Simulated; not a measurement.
Run report: GaH4BrO3, geometry relaxation

The run: geometry relaxation of GaH4BrO3. Method and program: RKS PBE-D4/def2-SVP.

The input holds or restrains some coordinates. It belongs to a series of runs on one base structure; here: pulled along the bonds that form and break, towards end B. Figures and captions count atoms from 1; the log counts them from 0 in places.

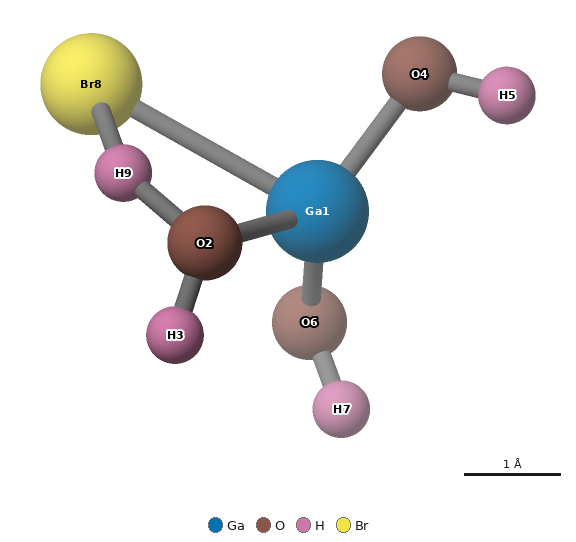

The structure as given in the input (ball-and-stick view, seen at a tilt; atoms are numbered from 1 in the order of the input). Sticks mark near contacts. Bond lengths as drawn: Br–Ga 2.72 Å, Br–H 1.76 Å, Ga–O 1.79 to 2.14 Å and H–O 1.01 to 1.26 Å.

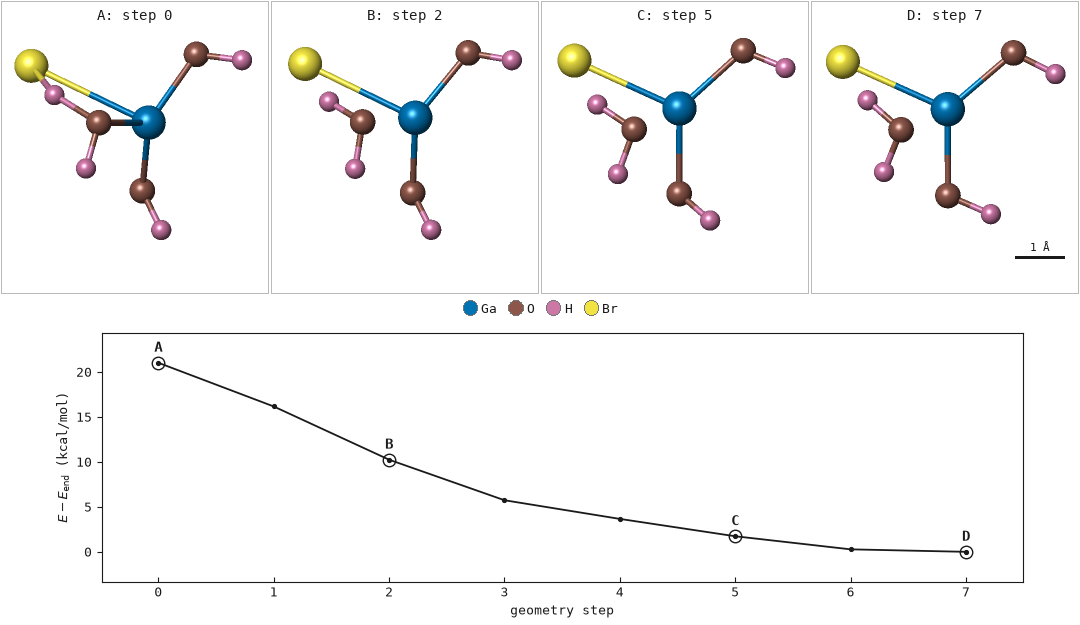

Frames of the restrained relaxation (ball-and-stick view, seen at a tilt) above the curves, on which the letters mark them (the first geometry is step 0 here and step 1 in the log).

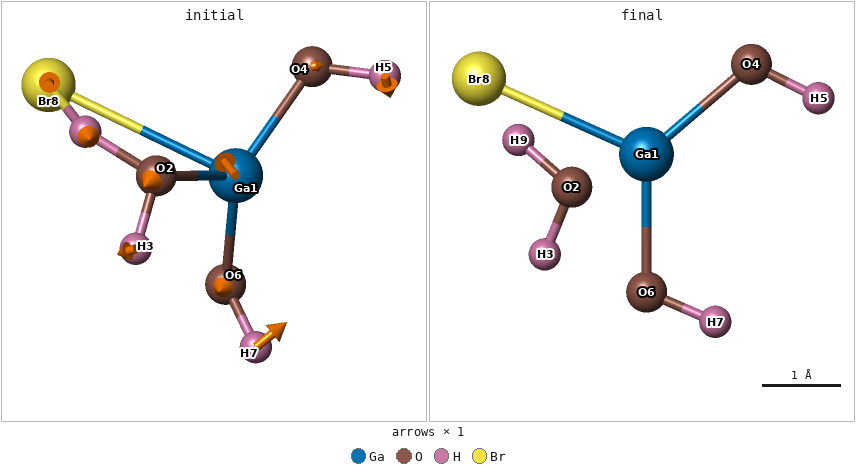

Before (left) and after (right) the restrained relaxation, at one scale (ball-and-stick view, seen at a tilt). The orange arrows give the displacements, at true length. Over 7 geometry steps the energy falls by 21.0 kcal/mol. Largest force component: 2.1 eV/Å at the start, 0.84 eV/Å at the end. Ga1 moves most after the best rigid fit: 0.66 Å. Largest moves by element: Ga 0.66 Å, H 0.65 Å, O 0.41 Å, Br 0.38 Å. Distances before and after: Br8–H9 1.760 → 2.752 Å, Ga1–O2 2.140 → 2.971 Å, Ga1–Br8 2.720 → 2.389 Å, O2–H9 1.263 → 0.993 Å. Bonds break: Br8–H9 (1.76 → 2.75 Å), Ga1–O2 (2.14 → 2.97 Å). Among the angles that change: O4–Ga1–Br8 96.8° → 115.3°, O6–Ga1–Br8 101.3° → 113.6°, O4–Ga1–O6 120.0° → 130.6°. (Atoms are counted from 1 in the order of the input.)

The input and output of the run follow.

Input:
```yaml
crystal:
  periodic: [false, false, false]
  atoms:
    - { symbol: Ga, position_ang: [0.0, 0.0, 0.0] }
    - { symbol: O, position_ang: [0.0, 0.0, 2.14] }
    - { symbol: H, position_ang: [-0.9095, -0.2814, 2.4771] }
    - { symbol: O, position_ang: [1.5501, 0.0, -0.895] }
    - { symbol: H, position_ang: [1.85, -0.9519, -1.0499] }
    - { symbol: O, position_ang: [-1.5501, 0.0, -0.895] }
    - { symbol: H, position_ang: [-2.0598, -0.8467, -0.6865] }
    - { symbol: Br, position_ang: [0.1219, 2.5784, 0.8577] }
    - { symbol: H, position_ang: [0.0593, 1.255, 2.016] }
basis:
  gaussian: { orbitals: def2-SVP }
hamiltonian:
  xc: pbe
  dispersion: d4
relax:
  f_tol: 0.15
  max_steps: 25
  restrain:
    - { distance: [0, 7], at: 2.42, k: 30.0 }
    - { distance: [8, 1], at: 1.01, k: 30.0 }
    - { distance: [0, 1], at: 2.99, k: 30.0 }
    - { distance: [8, 7], at: 2.75, k: 30.0 }
```

Launched with:
```bash
dft run input.yaml --threads 4 --pin off --max-ram 5120MiB --backend cpu --events-out ev --progress --plain --runs-dir out
```

The program's output:
```
The last accepted step is kept in [file] (removed where the run ends without a failure and the disk answers)
Engine: dft, aarch64-unknown-linux-gnu
Functional definition: PBE
  parameter kappa = 0.804
  parameter beta = 0.06672455060314922
  exchange = pbe_x(kappa = kappa, mu = beta*pi^2/3)
  correlation = pbe_c(beta = beta)
1361 factors; their error is unknown
mean field evaluation 1: about -128571.3751 eV, gradient 9.7e1 eV
mean field evaluation 2: about -128459.3626 eV, gradient 2.4e2 eV
mean field evaluation 4: about -128585.5367 eV, gradient 3.6e1 eV
mean field evaluation 8: about -128587.9735 eV, gradient 5.1e-1 eV
mean field evaluation 16: about -128587.8857 eV, gradient 1.6e-3 eV
mean field -128587.88570569 eV, -4725.5176396847 hartree, gradient 5.3e-5 eV, S^2 0.000000; 0 other end points of the search recorded, 0 dependent functions left out
the calculation of the forces begins
reference -128587.88574661 eV, -4725.5176411884 hartree; 47, 47 occupied and 79, 79 virtual orbitals, 1361 factors
relax step   1: F+E_penalty+E_count = -128588.09382118 eV  Δ(F+E_penalty+E_count) = +0.000e0 eV  max|allowed force component| = 2.054e0 eV/Å  E_restraint = 27.85115694 eV  max|allowed force component, restraints' pulls added| = 3.121e1 eV/Å  Δτ_max = 0.0000 Å  (30 SCF iters, accepted)
  distance Ga 0 - Br 7 = 2.7200 Å
  distance H 8 - O 1 = 1.2625 Å
  distance Ga 0 - O 1 = 2.1400 Å
  distance H 8 - Br 7 = 1.7598 Å
these checks for a lower state are left out or cut short: starts, cluster_reference, orbital_swaps, neighbouring_geometries, increment
1361 factors; their error is unknown
mean field -128588.10192202 eV, -4725.5255854884 hartree, gradient 6.0e-6 eV, S^2 0.000000; 0 other end points of the search recorded, 0 dependent functions left out
the calculation of the forces begins
reference -128588.10196240 eV, -4725.5255869724 hartree; 47, 47 occupied and 79, 79 virtual orbitals, 1361 factors
relax step   2: F+E_penalty+E_count = -128588.30455994 eV  Δ(F+E_penalty+E_count) = -2.107e-1 eV  max|allowed force component| = 2.602e0 eV/Å  E_restraint = 12.71351347 eV  max|allowed force component, restraints' pulls added| = 1.936e1 eV/Å  Δτ_max = 0.1949 Å  (34 SCF iters, accepted)
  distance Ga 0 - Br 7 = 2.6712 Å
  distance H 8 - O 1 = 1.1147 Å
  distance Ga 0 - O 1 = 2.3958 Å
  distance H 8 - Br 7 = 2.1016 Å
these checks for a lower state are left out or cut short: starts, cluster_reference, orbital_swaps, neighbouring_geometries, increment
1361 factors; their error is unknown
mean field evaluation 32: about -128588.3631 eV, gradient 7.4e-2 eV
mean field -128588.36306335 eV, -4725.5351822552 hartree, gradient 2.3e-5 eV, S^2 0.000000; 0 other end points of the search recorded, 0 dependent functions left out
the calculation of the forces begins
reference -128588.36310343 eV, -4725.5351837280 hartree; 47, 47 occupied and 79, 79 virtual orbitals, 1361 factors
relax step   3: F+E_penalty+E_count = -128588.56137359 eV  Δ(F+E_penalty+E_count) = -2.568e-1 eV  max|allowed force component| = 2.590e0 eV/Å  E_restraint = 3.70381524 eV  max|allowed force component, restraints' pulls added| = 9.203e0 eV/Å  Δτ_max = 0.1907 Å  (34 SCF iters, accepted)
  distance Ga 0 - Br 7 = 2.5641 Å
  distance H 8 - O 1 = 0.9830 Å
  distance Ga 0 - O 1 = 2.6566 Å
  distance H 8 - Br 7 = 2.4119 Å
these checks for a lower state are left out or cut short: starts, cluster_reference, orbital_swaps, neighbouring_geometries, increment
1361 factors; their error is unknown
mean field -128588.56448680 eV, -4725.5425844305 hartree, gradient 7.9e-5 eV, S^2 0.000000; 0 other end points of the search recorded, 0 dependent functions left out
the calculation of the forces begins
reference -128588.56452668 eV, -4725.5425858960 hartree; 47, 47 occupied and 79, 79 virtual orbitals, 1361 factors
relax step   4: F+E_penalty+E_count = -128588.75686311 eV  Δ(F+E_penalty+E_count) = -1.955e-1 eV  max|allowed force component| = 1.359e0 eV/Å  E_restraint = 0.23562614 eV  max|allowed force component, restraints' pulls added| = 3.001e0 eV/Å  Δτ_max = 0.1945 Å  (32 SCF iters, accepted)
  distance Ga 0 - Br 7 = 2.4222 Å
  distance H 8 - O 1 = 0.9619 Å
  distance Ga 0 - O 1 = 2.9047 Å
  distance H 8 - Br 7 = 2.6718 Å
these checks for a lower state are left out or cut short: starts, cluster_reference, orbital_swaps, neighbouring_geometries, increment
1361 factors; their error is unknown
mean field -128588.65755805 eV, -4725.5460047356 hartree, gradient 7.9e-5 eV, S^2 0.000000; 0 other end points of the search recorded, 0 dependent functions left out
the calculation of the forces begins
reference -128588.65759867 eV, -4725.5460062284 hartree; 47, 47 occupied and 79, 79 virtual orbitals, 1361 factors
relax step   5: F+E_penalty+E_count = -128588.84690658 eV  Δ(F+E_penalty+E_count) = -9.004e-2 eV  max|allowed force component| = 8.921e-1 eV/Å  E_restraint = 0.01211211 eV  max|allowed force component, restraints' pulls added| = 9.101e-1 eV/Å  Δτ_max = 0.1947 Å  (31 SCF iters, accepted)
  distance Ga 0 - Br 7 = 2.3956 Å
  distance H 8 - O 1 = 1.0018 Å
  distance Ga 0 - O 1 = 2.9835 Å
  distance H 8 - Br 7 = 2.7602 Å
these checks for a lower state are left out or cut short: starts, cluster_reference, orbital_swaps, neighbouring_geometries, increment
1361 factors; their error is unknown
mean field -128588.73993696 eV, -4725.5490321047 hartree, gradient 7.3e-5 eV, S^2 0.000000; 0 other end points of the search recorded, 0 dependent functions left out
the calculation of the forces begins
reference -128588.73997759 eV, -4725.5490335981 hartree; 47, 47 occupied and 79, 79 virtual orbitals, 1361 factors
relax step   6: F+E_penalty+E_count = -128588.93058081 eV  Δ(F+E_penalty+E_count) = -8.367e-2 eV  max|allowed force component| = 8.592e-1 eV/Å  E_restraint = 0.01484446 eV  max|allowed force component, restraints' pulls added| = 4.024e-1 eV/Å  Δτ_max = 0.2000 Å  (33 SCF iters, accepted)
  distance Ga 0 - Br 7 = 2.3940 Å
  distance H 8 - O 1 = 0.9982 Å
  distance Ga 0 - O 1 = 2.9788 Å
  distance H 8 - Br 7 = 2.7571 Å
these checks for a lower state are left out or cut short: starts, cluster_reference, orbital_swaps, neighbouring_geometries, increment
1361 factors; their error is unknown
mean field -128588.80150469 eV, -4725.5512946772 hartree, gradient 8.1e-5 eV, S^2 0.000000; 0 other end points of the search recorded, 0 dependent functions left out
the calculation of the forces begins
reference -128588.80154470 eV, -4725.5512961474 hartree; 47, 47 occupied and 79, 79 virtual orbitals, 1361 factors
relax step   7: F+E_penalty+E_count = -128588.99370469 eV  Δ(F+E_penalty+E_count) = -6.312e-2 eV  max|allowed force component| = 8.035e-1 eV/Å  E_restraint = 0.02575518 eV  max|allowed force component, restraints' pulls added| = 4.513e-1 eV/Å  Δτ_max = 0.1999 Å  (31 SCF iters, accepted)
  distance Ga 0 - Br 7 = 2.3858 Å
  distance H 8 - O 1 = 0.9934 Å
  distance Ga 0 - O 1 = 2.9738 Å
  distance H 8 - Br 7 = 2.7469 Å
these checks for a lower state are left out or cut short: starts, cluster_reference, orbital_swaps, neighbouring_geometries, increment
1361 factors; their error is unknown
mean field evaluation 64: about -128588.8134 eV, gradient 3.4e-4 eV
mean field -128588.81343029 eV, -4725.5517329350 hartree, gradient 5.9e-6 eV, S^2 0.000000; 0 other end points of the search recorded, 0 dependent functions left out
the calculation of the forces begins
reference -128588.81347019 eV, -4725.5517344012 hartree; 47, 47 occupied and 79, 79 virtual orbitals, 1361 factors
relax step   8: F+E_penalty+E_count = -128589.00569986 eV  Δ(F+E_penalty+E_count) = -1.200e-2 eV  max|allowed force component| = 8.393e-1 eV/Å  E_restraint = 0.02428074 eV  max|allowed force component, restraints' pulls added| = 6.481e-2 eV/Å  Δτ_max = 0.1489 Å  (30 SCF iters, accepted)
  distance Ga 0 - Br 7 = 2.3891 Å
  distance H 8 - O 1 = 0.9929 Å
  distance Ga 0 - O 1 = 2.9709 Å
  distance H 8 - Br 7 = 2.7523 Å
1361 factors; their error is unknown
mean field -128588.81343029 eV, -4725.5517329350 hartree, gradient 5.9e-6 eV, S^2 0.000000; 1 other end points of the search recorded, 0 dependent functions left out
the calculation of the forces begins
reference -128588.81347019 eV, -4725.5517344012 hartree; 47, 47 occupied and 79, 79 virtual orbitals, 1361 factors
Total energy: -128589.00573976 eV, -4725.5588001776 hartree
Atom 0 at     0.062212     0.531196    -0.376314 Å, force    -0.006008     0.691753     0.839329 eV/Å
Atom 1 at    -0.125107    -0.076999     2.525607 Å, force     0.159201     0.627379    -0.495296 eV/Å
Atom 2 at    -1.099767    -0.039798     2.455676 Å, force    -0.017269    -0.025590    -0.025148 eV/Å
Atom 3 at     1.636600    -0.114235    -0.945094 Å, force    -0.019934     0.006572    -0.013873 eV/Å
Atom 4 at     1.568930    -1.023198    -1.293781 Å, force    -0.022831     0.011283     0.026633 eV/Å
Atom 5 at    -1.605550    -0.120769    -0.561071 Å, force     0.017760     0.021559     0.014332 eV/Å
Atom 6 at    -1.610520    -1.040074    -0.887456 Å, force     0.014779    -0.009749    -0.009353 eV/Å
Atom 7 at     0.127745     2.749030     0.509478 Å, force    -0.020483    -0.813421    -0.343479 eV/Å
Atom 8 at     0.107357     0.888247     2.537356 Å, force    -0.105214    -0.509786     0.006856 eV/Å
Dipole moment:    -0.253532    -0.542433    -0.145960 e Å
```

Trajectory as extended XYZ (Å, eV, eV/Å), 8 frames, from step=1 to step=8:
```
9
Properties=species:S:1:pos:R:3:forces:R:3 step=1 energy=-128588.09382
Ga    0.0000    0.0000    0.0000    0.2638   2.0539   1.1842
O     0.0000    0.0000    2.1400   -0.9075   0.2271  -0.7904
H    -0.9095   -0.2814    2.4771    1.1086   0.5794  -0.3814
O     1.5501    0.0000   -0.8950    0.7182  -1.8993  -0.0113
H     1.8500   -0.9519   -1.0499   -0.2809   1.3526   0.1074
O    -1.5501    0.0000   -0.8950   -1.1335  -1.8156   0.4983
H    -2.0598   -0.8467   -0.6865    0.5061   1.2382  -0.4108
Br    0.1219    2.5784    0.8577   -0.0109  -0.3919  -0.1343
H     0.0593    1.2550    2.0160   -0.2639  -1.3444  -0.0615
9
Properties=species:S:1:pos:R:3:forces:R:3 step=2 energy=-128588.30456
Ga    0.0043    0.0965   -0.1056    0.2194   2.6017   1.5143
O     0.0080    0.0011    2.2883    0.1232   1.3455  -1.4348
H    -0.9166   -0.2810    2.4822    0.2133   0.5908   0.0918
O     1.5697   -0.0074   -0.9061    1.0105  -1.3448  -0.1824
H     1.8485   -0.9488   -1.0492   -0.0732   0.6891  -0.0141
O    -1.5694   -0.0074   -0.9047   -1.1619  -1.2880   0.2184
H    -2.0574   -0.8436   -0.6864    0.2201   0.6510  -0.2782
Br    0.1249    2.6388    0.7053   -0.1064  -1.1903  -0.1394
H     0.0500    1.1052    2.1403   -0.4449  -2.0549   0.2243
9
Properties=species:S:1:pos:R:3:forces:R:3 step=3 energy=-128588.56137
Ga    0.0087    0.2235   -0.2221    0.0681   2.5902   1.4396
O     0.0179   -0.0018    2.4250    0.0686  -0.9326  -0.8863
H    -0.9221   -0.2728    2.4876    0.0873   0.4526   0.1557
O     1.5916   -0.0180   -0.9132    1.1516  -0.6751  -0.2521
H     1.8483   -0.9490   -1.0495    0.0367  -0.0044  -0.0845
O    -1.5894   -0.0170   -0.9091   -1.0034  -0.5942  -0.0594
H    -2.0562   -0.8437   -0.6865    0.0018  -0.0002  -0.0710
Br    0.1249    2.6630    0.5586   -0.1457  -1.2933  -0.2506
H     0.0382    0.9692    2.2735   -0.2651   0.4571   0.0085
9
Properties=species:S:1:pos:R:3:forces:R:3 step=4 energy=-128588.75686
Ga    0.0115    0.3830   -0.3332    0.1112   1.3593   0.6213
O     0.0176   -0.0540    2.5384   -0.0907  -1.1858  -0.6310
H    -0.9344   -0.2748    2.4995    0.0280   0.1777   0.1530
O     1.6353   -0.0309   -0.9208    0.2996   0.0135   0.0653
H     1.8475   -0.9664   -1.0518   -0.0663  -0.3379  -0.0710
O    -1.6241   -0.0253   -0.9168   -0.1790   0.0914   0.0149
H    -2.0537   -0.8593   -0.6803    0.0509  -0.3286   0.0847
Br    0.1212    2.6823    0.4208   -0.1275  -0.8939  -0.1472
H     0.0410    0.8988    2.4086   -0.0264   1.1044  -0.0900
9
Properties=species:S:1:pos:R:3:forces:R:3 step=5 energy=-128588.84691
Ga    0.0322    0.5267   -0.4630   -0.0466   0.3296   0.7766
O    -0.0032   -0.1166    2.4501   -0.8921   0.8411  -0.3511
H    -0.9824   -0.2444    2.5838    0.8239   0.0895  -0.1063
O     1.6638   -0.0662   -0.9276   -0.0099   0.1060   0.0676
H     1.7887   -1.0268   -1.0441   -0.2576   0.0555  -0.0117
O    -1.6241   -0.0364   -0.9082    0.0039   0.1149   0.0572
H    -1.9639   -0.9113   -0.6395    0.3710   0.0744  -0.0019
Br    0.0902    2.7456    0.4381   -0.0374  -0.7878  -0.3512
H     0.0607    0.8829    2.4748    0.0448  -0.8231  -0.0791
9
Properties=species:S:1:pos:R:3:forces:R:3 step=6 energy=-128588.93058
Ga    0.0721    0.5388   -0.4471   -0.1653   0.6156   0.8592
O    -0.0924   -0.1075    2.4561   -0.3419   0.7734  -0.3809
H    -1.0685   -0.1980    2.5662    0.4024   0.0390  -0.0936
O     1.6646   -0.0694   -0.9872    0.1321  -0.0625   0.0246
H     1.7054   -1.0261   -1.1769   -0.1339   0.0661  -0.0102
O    -1.6075   -0.0328   -0.7538   -0.0996  -0.1976   0.1054
H    -1.7804   -0.9901   -0.6292    0.2516   0.2640  -0.0910
Br    0.1521    2.7540    0.4572   -0.0295  -0.7948  -0.3572
H     0.0166    0.8844    2.4791   -0.0159  -0.7032  -0.0564
9
Properties=species:S:1:pos:R:3:forces:R:3 step=7 energy=-128588.99371
Ga    0.0731    0.5349   -0.3789   -0.0258   0.6169   0.7320
O    -0.1449   -0.1068    2.5166   -0.0516   0.6497  -0.5856
H    -1.1231   -0.0579    2.4345    0.2087  -0.0285  -0.0002
O     1.6546   -0.0894   -0.9482    0.0110  -0.0589  -0.0051
H     1.6233   -1.0048   -1.2879   -0.0708   0.0767   0.0461
O    -1.6050   -0.0816   -0.5862   -0.0606  -0.4189  -0.0145
H    -1.6615   -1.0517   -0.7481    0.1237   0.4513   0.0420
Br    0.1461    2.7556    0.4900   -0.0224  -0.8035  -0.3036
H     0.0994    0.8551    2.4726   -0.1124  -0.4848   0.0889
9
Properties=species:S:1:pos:R:3:forces:R:3 step=8 energy=-128589.00570
Ga    0.0622    0.5312   -0.3763   -0.0060   0.6918   0.8393
O    -0.1251   -0.0770    2.5256    0.1592   0.6274  -0.4953
H    -1.0998   -0.0398    2.4557   -0.0173  -0.0256  -0.0251
O     1.6366   -0.1142   -0.9451   -0.0199   0.0066  -0.0139
H     1.5689   -1.0232   -1.2938   -0.0228   0.0113   0.0266
O    -1.6056   -0.1208   -0.5611    0.0178   0.0216   0.0143
H    -1.6105   -1.0401   -0.8875    0.0148  -0.0097  -0.0094
Br    0.1277    2.7490    0.5095   -0.0205  -0.8134  -0.3435
H     0.1074    0.8882    2.5374   -0.1052  -0.5098   0.0069
```

Results in brief:

- outcome: converged under the restraints of the input
- total energy: −128589.0057 eV
- mean-field energy: −128588.8135 eV
- largest force (length of the vector) at the end, held atoms and coordinates included: 1.088 eV/Å
- hardware: 4 threads of Arm Neoverse V2, 24 GiB of memory available, shared host
- wall time: 12 s (CPU time 46 s)
- peak memory: 0.2 GiB
